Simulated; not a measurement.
# Rb2Re: from a guess to a relaxed structure, part 2 of 4

The task: take a trial cell of Rb2Re to zero force and stress.

DFT PBE, scalar-relativistic, plane waves, PAW.

## Step 3: Rough relaxation on the coarse mesh

The input, input.yaml:

```yaml
crystal:
  lattice:
    - [4.0814827, 0.0, 0.0]
    - [-2.04074135, 3.53466771, 0.0]
    - [0.0, 0.0, 6.74269499]
  atoms:
    - { symbol: Rb, position: [0.33333333, 0.66666667, 0.75762999] }
    - { symbol: Rb, position: [0.66666667, 0.33333333, 0.24237001] }
    - { symbol: Re, position: [0.0, 0.0, 0.0] }
basis:
  ecutwfc: 420
kpoints:
  mp_grid: { grid: [6, 6, 4] }
hamiltonian:
  xc: pbe
scf:
  occupations: { method: gaussian, width: 0.1 }
  lower_state_search: "off"
output:
  forces: true
  stress: true
  eigenvalues: true
relax:
  adjacent_minimum: "off"
  f_tol: 0.04
  max_steps: 70
  cell: { stress_tol: 0.4 }
```

The run is started by

```
dft run input.yaml --threads 1 --pin off --max-ram 2048MiB --backend cpu --events-out ev --progress --plain --runs-dir out
```

The log of the run:

```text
Warning: RAYON_NUM_THREADS=1 ignored (pool sized by the plan → 1); use --threads N
Engine: dft, aarch64-unknown-linux-gnu
Pseudopotentials: kind: paw
Pseudopotential: Rb, paw, valence charge 9, recommended cutoff 420 eV (normal), Rb.paw
Pseudopotential: Re, paw, valence charge 15, recommended cutoff 420 eV (normal), Re.paw
Functional definition: PBE
  parameter kappa = 0.804
  parameter beta = 0.06672455060314922
  exchange = pbe_x(kappa = kappa, mu = beta*pi^2/3)
  correlation = pbe_c(beta = beta)
Crystal: 3 atoms, lattice volume = 97.275 Å³
Basis set: ecut = 420 eV, 1907 PW (Γ), exchange–correlation on 60×60×96 points (8 copies of the dense FFT grid, shifted against one another)
Bands: 21, of which v1, the nominal top of the filled ones, is band 17 counted from 1 (16 counted from 0)
Symmetry: 12 space group operations
Space group: P-3m1 (ITA 164), of the structure as read, at distance tolerance 4.6e-5 Å
k-points: 24 of 144
Non-local potential: Rb, projectors of the file, l = 0: 3, l = 1: 2, l = 2: 2
Non-local potential: Re, projectors of the file, l = 0: 3, l = 1: 2, l = 2: 2, l = 3: 1
PAW form: soft (Blöchl's): semilocal exchange-correlation on the pseudo side does not see the compensation charge
PAW one-centre angular grid: Rb, 110 points (default); XC on 64 Gauss nodes
PAW one-centre angular grid: Re, 590 points (default); XC on 64 Gauss nodes
Initial density: superposition of atomic densities (neutral atoms: chi_scale 0, normalization atom), corrected by the library's trained network
Initial wavefunctions: pseudopotential atomic-orbital guess
Functional: x = pbe(κ = 0.804, μ = 0.2195149727645171), c = pbe(β = 0.06672455060314922)
SCF iter   1: F=—  HF=-17393.748320 eV  |F-HF|=—  |Δ(HF+E_count)|=         —  Δρ=1.76e-2  dr2=5.62e-1  ethr=1.77e-3  ⟨swp⟩=6.5  Hψ=2537  notcnv=0
preconditioner: auto → LDOS  [metal: Δε(μ)=0.002 eV  Ē_g=8.833 eV  σ=0.100 eV  W_gap=0.01  n_scr=22 (ndim 8)  ℏωp=17.3 eV  f_vac=0.083  D(μ)=12.18/eV (n_scr^D=160)  β→1.0]
SCF iter   2: F=—  HF=-17393.664308 eV  |F-HF|=—  |Δ(HF+E_count)|=   8.40e-2  Δρ=1.10e-2  dr2=1.90e-1  ethr=1.70e-3  ⟨swp⟩=2.0  Hψ=778  notcnv=0
SCF iter   3: F=—  HF=-17393.690988 eV  |F-HF|=—  |Δ(HF+E_count)|=   2.67e-2  Δρ=1.60e-2  dr2=2.09e-1  ethr=5.75e-4  ⟨swp⟩=3.0  Hψ=974  notcnv=0
SCF iter   4: F=—  HF=-17393.655186 eV  |F-HF|=—  |Δ(HF+E_count)|=   3.58e-2  Δρ=4.58e-3  dr2=3.23e-2  ethr=5.75e-4  ⟨swp⟩=1.2  Hψ=545  notcnv=0
SCF iter   5: F=—  HF=-17393.657860 eV  |F-HF|=—  |Δ(HF+E_count)|=   2.67e-3  Δρ=9.51e-4  dr2=6.19e-4  ethr=9.79e-5  ⟨swp⟩=1.8  Hψ=623  notcnv=0
SCF iter   6: F=—  HF=-17393.658447 eV  |F-HF|=—  |Δ(HF+E_count)|=   5.87e-4  Δρ=2.43e-4  dr2=9.28e-5  ethr=1.88e-6  ⟨swp⟩=2.1  Hψ=811  notcnv=0
SCF iter   7: F=—  HF=-17393.658508 eV  |F-HF|=—  |Δ(HF+E_count)|=   6.06e-5  Δρ=9.57e-5  dr2=1.31e-5  ethr=2.81e-7  ⟨swp⟩=2.8  Hψ=800  notcnv=0
SCF iter   8: F=—  HF=-17393.658508 eV  |F-HF|=—  |Δ(HF+E_count)|=   1.65e-7  Δρ=2.19e-5  dr2=1.10e-6  ethr=3.96e-8  ⟨swp⟩=2.6  Hψ=837  notcnv=0
SCF iter   9: F=—  HF=-17393.658508 eV  |F-HF|=—  |Δ(HF+E_count)|=   6.94e-8  Δρ=9.03e-6  dr2=1.20e-7  ethr=3.34e-9  ⟨swp⟩=2.0  Hψ=749  notcnv=0
SCF iter  10: F=-17393.658508 eV  HF=-17393.658508 eV  |F-HF|=1.34e-9  |Δ(HF+E_count)|=   7.43e-9  Δρ=1.98e-6  dr2=5.36e-9  ethr=3.03e-10  ⟨swp⟩=5.0  Hψ=2004  notcnv=0
SCF 1 converged in 10 iterations: F = -17393.658508 eV  dr2 = 5.36e-9
relax step   1: F+E_penalty+E_count = -17393.65850760 eV  Δ(F+E_penalty+E_count) = +0.000e0 eV  max|allowed force component| = 2.427e0 eV/Å  Δτ_max = 0.0000 Å  P = +10.718 GPa  Ω = 97.275 Å³  (10 SCF iters, dr2 threshold 1.00e-7 eV, accepted)
Crystal: 3 atoms, lattice volume = 103.606 Å³
Basis set: ecut = 420 eV, 1997 PW (Γ), exchange–correlation on 60×60×96 points (8 copies of the dense FFT grid, shifted against one another)
Initial density: handed on by an earlier stage of this run
Initial wavefunctions: those handed on with the density
SCF iter   1: F=—  HF=-17394.965985 eV  |F-HF|=—  |Δ(HF+E_count)|=         —  Δρ=2.19e-2  dr2=1.79e0  ethr=3.10e-3  ⟨swp⟩=6.2  Hψ=2447  notcnv=0
preconditioner: auto → LDOS  [metal: Δε(μ)=0.016 eV  Ē_g=8.665 eV  σ=0.100 eV  W_gap=0.09  n_scr=22 (ndim 8)  ℏωp=16.7 eV  f_vac=0.039  D(μ)=11.32/eV (n_scr^D=146)  β→1.0]
SCF iter   2: F=—  HF=-17394.812778 eV  |F-HF|=—  |Δ(HF+E_count)|=   1.53e-1  Δρ=2.27e-2  dr2=3.82e-1  ethr=3.10e-3  ⟨swp⟩=3.6  Hψ=1134  notcnv=0
preconditioner: auto → Kerker (q_TF=auto, 2.255 Å⁻¹)  [metal: Δε(μ)=0.021 eV  Ē_g=8.647 eV  σ=0.100 eV  W_gap=0.12  n_scr=22 (ndim 8)  ℏωp=16.7 eV  f_vac=0.004  D(μ)=13.95/eV (n_scr^D=208)  β→0.5]
SCF iter   3: F=—  HF=-17394.745637 eV  |F-HF|=—  |Δ(HF+E_count)|=   6.71e-2  Δρ=4.78e-3  dr2=2.59e-2  ethr=1.16e-3  ⟨swp⟩=2.8  Hψ=935  notcnv=0
SCF iter   4: F=—  HF=-17394.742168 eV  |F-HF|=—  |Δ(HF+E_count)|=   3.47e-3  Δρ=2.09e-3  dr2=8.60e-3  ethr=7.85e-5  ⟨swp⟩=1.9  Hψ=623  notcnv=0
SCF iter   5: F=—  HF=-17394.741217 eV  |F-HF|=—  |Δ(HF+E_count)|=   9.51e-4  Δρ=6.97e-4  dr2=6.87e-4  ethr=2.61e-5  ⟨swp⟩=2.8  Hψ=909  notcnv=0
SCF iter   6: F=—  HF=-17394.741304 eV  |F-HF|=—  |Δ(HF+E_count)|=   8.74e-5  Δρ=3.12e-4  dr2=1.00e-4  ethr=2.08e-6  ⟨swp⟩=2.9  Hψ=946  notcnv=0
SCF iter   7: F=—  HF=-17394.741346 eV  |F-HF|=—  |Δ(HF+E_count)|=   4.16e-5  Δρ=8.30e-5  dr2=1.14e-5  ethr=3.04e-7  ⟨swp⟩=1.8  Hψ=589  notcnv=0
SCF iter   8: F=—  HF=-17394.741354 eV  |F-HF|=—  |Δ(HF+E_count)|=   8.37e-6  Δρ=2.10e-5  dr2=9.70e-7  ethr=3.44e-8  ⟨swp⟩=2.0  Hψ=623  notcnv=0
SCF iter   9: F=-17394.741355 eV  HF=-17394.741355 eV  |F-HF|=5.41e-8  |Δ(HF+E_count)|=   8.50e-7  Δρ=8.34e-6  dr2=1.58e-7  ethr=9.09e-10  ⟨swp⟩=6.9  Hψ=2344  notcnv=0
SCF 2 converged in 9 iterations: F = -17394.741355 eV  dr2 = 1.58e-7
relax step   2: F+E_penalty+E_count = -17394.74135534 eV  Δ(F+E_penalty+E_count) = -1.083e0 eV  max|allowed force component| = 1.277e0 eV/Å  Δτ_max = 0.1949 Å  P = +5.209 GPa  Ω = 103.606 Å³  energy of the carried Pulay correction = -7.320e-4 eV  (9 SCF iters, dr2 threshold 3.00e-7 eV, accepted)
Crystal: 3 atoms, lattice volume = 108.184 Å³
Basis set: ecut = 420 eV, 2053 PW (Γ), exchange–correlation on 60×60×96 points (8 copies of the dense FFT grid, shifted against one another)
SCF iter   1: F=—  HF=-17395.351602 eV  |F-HF|=—  |Δ(HF+E_count)|=         —  Δρ=1.46e-2  dr2=1.05e0  ethr=3.10e-3  ⟨swp⟩=6.1  Hψ=2411  notcnv=0
preconditioner: auto → Kerker (q_TF=auto, 2.238 Å⁻¹)  [metal: Δε(μ)=0.002 eV  Ē_g=8.662 eV  σ=0.100 eV  W_gap=0.01  n_scr=22 (ndim 8)  ℏωp=16.4 eV  f_vac=0.006  D(μ)=12.16/eV (n_scr^D=148)]
SCF iter   2: F=—  HF=-17395.281066 eV  |F-HF|=—  |Δ(HF+E_count)|=   7.05e-2  Δρ=7.63e-3  dr2=3.45e-1  ethr=3.10e-3  ⟨swp⟩=1.0  Hψ=696  notcnv=0
SCF iter   3: F=—  HF=-17395.243848 eV  |F-HF|=—  |Δ(HF+E_count)|=   3.72e-2  Δρ=1.37e-3  dr2=1.59e-2  ethr=1.04e-3  ⟨swp⟩=2.0  Hψ=630  notcnv=0
SCF iter   4: F=—  HF=-17395.241347 eV  |F-HF|=—  |Δ(HF+E_count)|=   2.50e-3  Δρ=7.17e-4  dr2=7.33e-4  ethr=4.83e-5  ⟨swp⟩=2.5  Hψ=744  notcnv=0
SCF iter   5: F=—  HF=-17395.241380 eV  |F-HF|=—  |Δ(HF+E_count)|=   3.26e-5  Δρ=3.84e-4  dr2=1.91e-4  ethr=2.22e-6  ⟨swp⟩=2.6  Hψ=872  notcnv=0
SCF iter   6: F=—  HF=-17395.241368 eV  |F-HF|=—  |Δ(HF+E_count)|=   1.18e-5  Δρ=1.36e-4  dr2=2.20e-5  ethr=5.78e-7  ⟨swp⟩=2.5  Hψ=770  notcnv=0
SCF iter   7: F=—  HF=-17395.241371 eV  |F-HF|=—  |Δ(HF+E_count)|=   3.42e-6  Δρ=4.04e-5  dr2=2.09e-6  ethr=6.67e-8  ⟨swp⟩=2.7  Hψ=888  notcnv=0
SCF iter   8: F=-17395.241372 eV  HF=-17395.241372 eV  |F-HF|=6.42e-8  |Δ(HF+E_count)|=   1.03e-6  Δρ=9.57e-6  dr2=1.67e-7  ethr=9.09e-10  ⟨swp⟩=7.2  Hψ=2570  notcnv=0
SCF 3 converged in 8 iterations: F = -17395.241372 eV  dr2 = 1.67e-7
relax step   3: F+E_penalty+E_count = -17395.24137238 eV  Δ(F+E_penalty+E_count) = -5.000e-1 eV  max|allowed force component| = 3.991e-1 eV/Å  Δτ_max = 0.1536 Å  P = +1.683 GPa  Ω = 108.184 Å³  energy of the carried Pulay correction = -1.233e-3 eV  (8 SCF iters, dr2 threshold 3.00e-7 eV, accepted)
[... from here on, the SCF cycles and remarks between the steps are left out ...]
relax step   4: F+E_penalty+E_count = -17395.44909230 eV  Δ(F+E_penalty+E_count) = -2.077e-1 eV  max|allowed force component| = 7.810e-2 eV/Å  Δτ_max = 0.0707 Å  P = -0.126 GPa  Ω = 109.488 Å³  energy of the carried Pulay correction = -1.372e-3 eV  (8 SCF iters, dr2 threshold 3.00e-7 eV, accepted)
relax step   5: F+E_penalty+E_count = -17395.64533582 eV  Δ(F+E_penalty+E_count) = -1.962e-1 eV  max|allowed force component| = 2.409e-1 eV/Å  Δτ_max = 0.0063 Å  P = -1.144 GPa  Ω = 108.686 Å³  energy of the carried Pulay correction = -1.287e-3 eV  (7 SCF iters, dr2 threshold 3.00e-7 eV, accepted)
relax step   6: F+E_penalty+E_count = -17395.87486588 eV  Δ(F+E_penalty+E_count) = -2.295e-1 eV  max|allowed force component| = 3.377e-1 eV/Å  Δτ_max = 0.0051 Å  P = -2.088 GPa  Ω = 106.525 Å³  energy of the carried Pulay correction = -1.054e-3 eV  (7 SCF iters, dr2 threshold 3.00e-7 eV, accepted)
relax step   7: F+E_penalty+E_count = -17396.13589869 eV  Δ(F+E_penalty+E_count) = -2.610e-1 eV  max|allowed force component| = 4.103e-1 eV/Å  Δτ_max = 0.0085 Å  P = -3.071 GPa  Ω = 102.969 Å³  energy of the carried Pulay correction = -6.605e-4 eV  (8 SCF iters, dr2 threshold 3.00e-7 eV, accepted)
relax step   8: F+E_penalty+E_count = -17396.51016232 eV  Δ(F+E_penalty+E_count) = -3.743e-1 eV  max|allowed force component| = 1.545e-1 eV/Å  Δτ_max = 0.0454 Å  P = -2.862 GPa  Ω = 94.655 Å³  energy of the carried Pulay correction = +3.170e-4 eV  (7 SCF iters, dr2 threshold 3.00e-7 eV, accepted)
relax step   9: F+E_penalty+E_count = -17396.78738380 eV  Δ(F+E_penalty+E_count) = -2.772e-1 eV  max|allowed force component| = 5.010e-2 eV/Å  Δτ_max = 0.0021 Å  P = -1.530 GPa  Ω = 85.290 Å³  energy of the carried Pulay correction = +1.525e-3 eV  (8 SCF iters, dr2 threshold 3.00e-7 eV, accepted)
relax step  10: F+E_penalty+E_count = -17396.87040808 eV  Δ(F+E_penalty+E_count) = -8.302e-2 eV  max|allowed force component| = 4.147e-3 eV/Å  Δτ_max = 0.0043 Å  P = +1.361 GPa  Ω = 76.708 Å³  energy of the carried Pulay correction = +2.746e-3 eV  (8 SCF iters, dr2 threshold 3.00e-7 eV, accepted)
relax step  11: F+E_penalty+E_count = -17396.88148123 eV  Δ(F+E_penalty+E_count) = -1.107e-2 eV  max|allowed force component| = 1.747e-2 eV/Å  Δτ_max = 0.0147 Å  P = -0.326 GPa  Ω = 79.978 Å³  energy of the carried Pulay correction = +2.267e-3 eV  (8 SCF iters, dr2 threshold 3.00e-7 eV, accepted)
relax step  12: F+E_penalty+E_count = -17396.88211924 eV  Δ(F+E_penalty+E_count) = -6.380e-4 eV  max|allowed force component| = 1.998e-3 eV/Å  Δτ_max = 0.0022 Å  P = +0.012 GPa  Ω = 79.451 Å³  energy of the carried Pulay correction = +2.343e-3 eV  (6 SCF iters, dr2 threshold 3.00e-7 eV, accepted)
relax step  13: F+E_penalty+E_count = -17397.05398131 eV  Δ(F+E_penalty+E_count) = -1.719e-1 eV  max|allowed force component| = 9.951e-5 eV/Å  Δτ_max = 0.0000 Å  P = +2.313 GPa  Ω = 79.451 Å³  stress off target by 6.67e0 GPa  SCF on the basis re-selected at this cell (its energy is not comparable with the rows above)  (8 SCF iters)
relax step  14: F+E_penalty+E_count = -17397.15813699 eV  Δ(F+E_penalty+E_count) = -1.042e-1 eV  max|allowed force component| = 9.086e-3 eV/Å  Δτ_max = 0.0345 Å  P = +1.609 GPa  Ω = 82.010 Å³  energy of the carried Pulay correction = -3.742e-4 eV  (7 SCF iters, dr2 threshold 3.00e-7 eV, accepted)
relax step  15: F+E_penalty+E_count = -17397.22340070 eV  Δ(F+E_penalty+E_count) = -6.526e-2 eV  max|allowed force component| = 7.787e-2 eV/Å  Δτ_max = 0.0529 Å  P = +1.046 GPa  Ω = 84.916 Å³  energy of the carried Pulay correction = -7.896e-4 eV  (8 SCF iters, dr2 threshold 3.00e-7 eV, accepted)
relax step  16: F+E_penalty+E_count = -17397.24281298 eV  Δ(F+E_penalty+E_count) = -1.941e-2 eV  max|allowed force component| = 1.925e-1 eV/Å  Δτ_max = 0.0203 Å  P = -0.136 GPa  Ω = 86.904 Å³  energy of the carried Pulay correction = -1.049e-3 eV  (7 SCF iters, dr2 threshold 3.00e-7 eV, accepted)
relax step  17: F+E_penalty+E_count = -17397.25727612 eV  Δ(F+E_penalty+E_count) = -1.446e-2 eV  max|allowed force component| = 1.293e-2 eV/Å  Δτ_max = 0.0883 Å  P = -0.141 GPa  Ω = 90.001 Å³  energy of the carried Pulay correction = -1.465e-3 eV  (11 SCF iters, dr2 threshold 3.00e-7 eV, accepted)
relax step  18: F+E_penalty+E_count = -17397.25973489 eV  Δ(F+E_penalty+E_count) = -2.459e-3 eV  max|allowed force component| = 3.882e-3 eV/Å  Δτ_max = 0.0246 Å  P = +0.021 GPa  Ω = 88.700 Å³  energy of the carried Pulay correction = -1.295e-3 eV  (7 SCF iters, dr2 threshold 3.00e-7 eV, accepted)
Basis set: ecut = 420 eV, 1727 PW (Γ), exchange–correlation on 48×48×144 points (8 copies of the dense FFT grid, shifted against one another)
iter 1 solved again at ethr=2.25e-6 eV; its pass at ethr=3.10e-3 eV (dr2=7.43e-4 eV) is discarded
SCF iter   1: F=—  HF=-17397.263289 eV  |F-HF|=—  |Δ(HF+E_count)|=         —  Δρ=2.31e-4  dr2=7.04e-6  ethr=2.25e-6  ⟨swp⟩=3.0  Hψ=3939  notcnv=0
preconditioner: auto → Kerker (q_TF=auto, 2.314 Å⁻¹)  [metal: Δε(μ)=0.062 eV  Ē_g=9.744 eV  σ=0.100 eV  W_gap=0.34  n_scr=12 (ndim 8)  ℏωp=18.1 eV  f_vac=0.000  D(μ)=4.35/eV (n_scr^D=50)]
SCF iter   2: F=—  HF=-17397.263328 eV  |F-HF|=—  |Δ(HF+E_count)|=   3.85e-5  Δρ=1.23e-4  dr2=1.63e-6  ethr=2.13e-8  ⟨swp⟩=2.0  Hψ=678  notcnv=0
SCF iter   3: F=—  HF=-17397.263320 eV  |F-HF|=—  |Δ(HF+E_count)|=   7.81e-6  Δρ=8.96e-6  dr2=1.65e-8  ethr=4.93e-9  ⟨swp⟩=2.0  Hψ=828  notcnv=0
SCF iter   4: F=—  HF=-17397.263320 eV  |F-HF|=—  |Δ(HF+E_count)|=   4.96e-8  Δρ=1.28e-6  dr2=2.82e-9  ethr=5.01e-11  ⟨swp⟩=2.0  Hψ=829  notcnv=0
iter 5 did not close the SCF: its close was put off for the readings that it lacked (scf_convergence_deferred on its scf_iter line)
SCF iter   5: F=-17397.263320 eV  HF=-17397.263320 eV  |F-HF|=3.46e-10  |Δ(HF+E_count)|=  3.64e-11  Δρ=3.72e-7  dr2=5.71e-10  ethr=8.54e-12  ⟨swp⟩=1.2  Hψ=509  notcnv=0
SCF iter   6: F=-17397.263320 eV  HF=-17397.263320 eV  |F-HF|=5.46e-11  |Δ(HF+E_count)|=  1.27e-10  Δρ=1.34e-7  dr2=7.42e-11  ethr=1.73e-12  ⟨swp⟩=2.7  Hψ=1747  notcnv=0
SCF 19 converged in 6 iterations: F = -17397.263320 eV  dr2 = 7.42e-11
relax step  19: F+E_penalty+E_count = -17397.26331985 eV  Δ(F+E_penalty+E_count) = -3.585e-3 eV  max|allowed force component| = 3.508e-3 eV/Å  Δτ_max = 0.0000 Å  P = +0.083 GPa  Ω = 88.700 Å³  stress off target by 2.22e-1 GPa  SCF on the basis re-selected at this cell (its energy is not comparable with the rows above)  (6 SCF iters)
basis re-selected at this cell: Δ(F+E_penalty+E_count) = -3.585e-3 eV, ΔP = +0.062 GPa vs the last step (what re-selecting the basis moved, of the pressure what is left beyond the Pulay correction that the steps carried, after the strain that the cell walked since its last selection, with what the two solves' SCF thresholds leave and, on support functions, any second-order correction that the steps lacked; it is no measure of the basis error at this ecutwfc). The dense FFT grid was sized anew with the basis: this SCF ran on 24×24×72 points, the steps before it on 24×24×64, so part of this shift can come from that change (see relax.cell in the input reference). This SCF's stress stands 2.22e-1 GPa from its target on what of the cell is left free (relax.cell.stress_tol is 4.00e-1 GPa) and its largest allowed force component is 3.51e-3 eV/Å (relax.f_tol is 4.00e-2 eV/Å): within both
SCF converged after 6 iterations
Free energy (F): -17397.263320 eV
Harris-Foulkes:  -17397.263320 eV  (|F-HF|=5.46e-11)
Internal energy: -17397.241584 eV  (E = F + TS)
E sigma→0 (E₀):  -17397.252452 eV
Entropy (-TS):   -0.021736 eV (-7.245 meV/atom)
Fermi energy:    10.019189 eV
--- Per-component energies (eV) ---
  E_band       = -365.433921
  E_kinetic    = 920.266502
  E_local      = -3601.680587  (includes V_loc(G=0)·N_el)
  E_nonlocal   = 400.352530
  E_hartree    = 1353.439744
  E_xc         = -661.690420
  E_vxc        = -573.734031  (∫ρ·V_xc dr)
  E_paw        = -13895.566282  (= ΣΔE_a)
  E_vpaw       = -217.518149  (= ΣTr[D̂ρ^β])
  E_aug_tail   = -0.000076  (compensation charges beyond the density's cutoff)
  E_ewald      = -1912.362996
  E_smearing   = -0.021736  (= −TS)
  E_closure    = 0.000000  (closes the sum)
  Σ components = -17397.263320   (vs F -17397.263320, Δ=0.00e0)
--- Forces (eV/Å), atoms counted from 1 ---
  atom   1  Rb     0.00000000    -0.00000000     0.00350791
  atom   2  Rb    -0.00000000     0.00000000    -0.00350791
  atom   3  Re     0.00000000     0.00000000     0.00000000
  max |Σ_I F_I| component: 3.29e-32 eV/Å
--- Stress (GPa, compression-positive) ---
        0.013451       0.000000      -0.000000
        0.000000       0.013451       0.000000
       -0.000000       0.000000       0.222024
  P = ⅓ Tr σ = 0.0830 GPa (0.830 kbar)
--- Band table (eV; the first three rows and the last of 24) ---
  k-point 0: bands = ["-69.5697", "-31.3175", "-31.3175", "-31.2702", "-19.5265", "-19.5216", "-3.5623", "-3.4035", "-1.9105", "-1.9105", "-1.9084", "-1.9084", "4.7199", "7.9877", "9.4772", "9.5978", "9.5978", "9.6394", "11.1600", "11.1600", "11.6524"]
  k-point 1: bands = ["-69.5697", "-31.3175", "-31.3175", "-31.2702", "-19.5258", "-19.5223", "-3.5401", "-3.4272", "-1.9102", "-1.9102", "-1.9087", "-1.9087", "4.7482", "8.0170", "8.8437", "9.5979", "9.5979", "10.3921", "11.1601", "11.1601", "11.5303"]
  k-point 2: bands = ["-69.5697", "-31.3175", "-31.3175", "-31.2702", "-19.5243", "-19.5239", "-3.4933", "-3.4756", "-1.9096", "-1.9096", "-1.9094", "-1.9094", "4.7774", "8.0709", "8.5266", "9.5979", "9.5979", "10.9925", "11.1602", "11.1602", "11.2215"]
  k-point 23: bands = ["-69.5575", "-31.4680", "-31.4680", "-31.2388", "-18.8095", "-18.8095", "-4.2553", "-4.2512", "-4.2391", "-4.2391", "-2.6210", "-2.6210", "8.7994", "8.7994", "9.0473", "9.0473", "9.2058", "11.9294", "12.7489", "12.7489", "13.3481"]
--- Relaxed structure (17 steps of the walk, 17 accepted, 2 SCFs on fresh bases) ---
  F+E_penalty+E_count = -17397.26331985 eV   max|allowed force component| = 3.508e-3 eV/Å   (the final SCF, on the basis selected at the relaxed cell)
  cell:  # Å, volume = 88.7000 Å³
    - [3.1541234270211422, -7.534703778665177e-33, 1.8459312092911283e-32]
    - [-1.5770617135105711, 2.7315510144719424, 3.919811118552482e-17]
    - [1.2800441960956173e-32, 7.477390517094556e-17, 10.295222345070009]
  atoms:
    - { symbol: Rb, position: [0.33333333333333326, 0.6666666666666665, 0.7242156426937535] }
    - { symbol: Rb, position: [0.6666666666666666, 0.33333333333333326, 0.2757843573062463] }
    - { symbol: Re, position: [1.4209860090025454e-34, 3.969217428249991e-34, 2.143954158969512e-20] }
```

Run time: 47 s. Hardware: 1 thread of Arm Neoverse V2, shared host; peak memory 0.37 GiB.

Step by step:

```csv
step,energy from step 1 (eV/cell),largest force component (eV/Å),pressure (GPa),volume (Å³)
1,0.0000,2.4266,10.72,97.27
2,-1.0828,1.2770,5.21,103.61
3,-1.5829,0.3991,1.68,108.18
4,-1.7906,0.0781,-0.13,109.49
5,-1.9868,0.2409,-1.14,108.69
6,-2.2164,0.3377,-2.09,106.53
7,-2.4774,0.4103,-3.07,102.97
8,-2.8517,0.1545,-2.86,94.66
9,-3.1289,0.0501,-1.53,85.29
10,-3.2119,0.0041,1.36,76.71
11,-3.2230,0.0175,-0.33,79.98
12,-3.2236,0.0020,0.01,79.45
13,-3.3955,0.0001,2.31,79.45
14,-3.4996,0.0091,1.61,82.01
15,-3.5649,0.0779,1.05,84.92
16,-3.5843,0.1925,-0.14,86.90
17,-3.5988,0.0129,-0.14,90.00
18,-3.6012,0.0039,0.02,88.70
19,-3.6048,0.0035,0.08,88.70
```

Step 1 is the start. Steps 13, 19 each repeat the geometry before them on a plane-wave basis chosen anew, so the energy can jump there without any move.

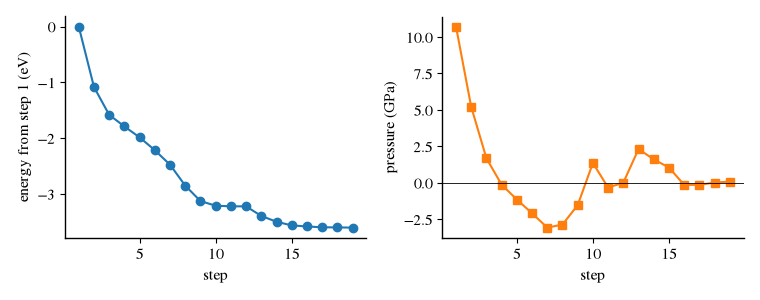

Energy and pressure along the relaxation.

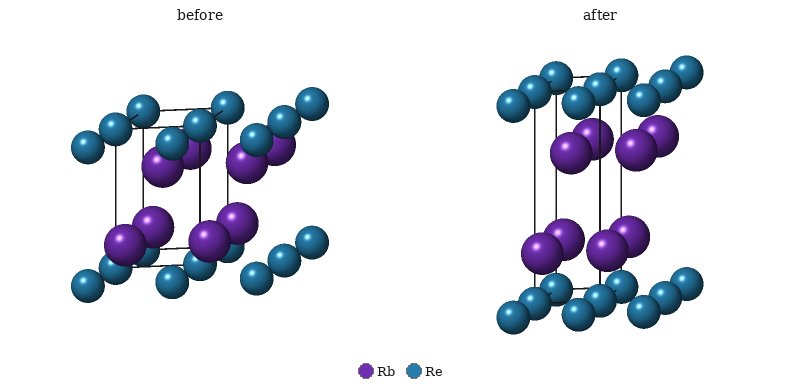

The structure before (left) and after (right) the relaxation, drawn at the same scale.

|  | before | after | change |
| --- | --- | --- | --- |
| a (Å) | 4.081 | 3.154 | -22.7 % |
| b (Å) | 4.081 | 3.154 | -22.7 % |
| c (Å) | 6.743 | 10.295 | +52.7 % |
| volume (Å³/atom) | 32.42 | 29.57 | -8.8 % |
| shortest distance (Å) | 2.868 | 3.154 | +10.0 % |
| space group (0.01 Å) | P-3m1 | P-3m1 | same |

Forces and stress were held to the start's 12 operations: a distortion of lower symmetry was not tested.

(Part 2 of 4 ends here.)
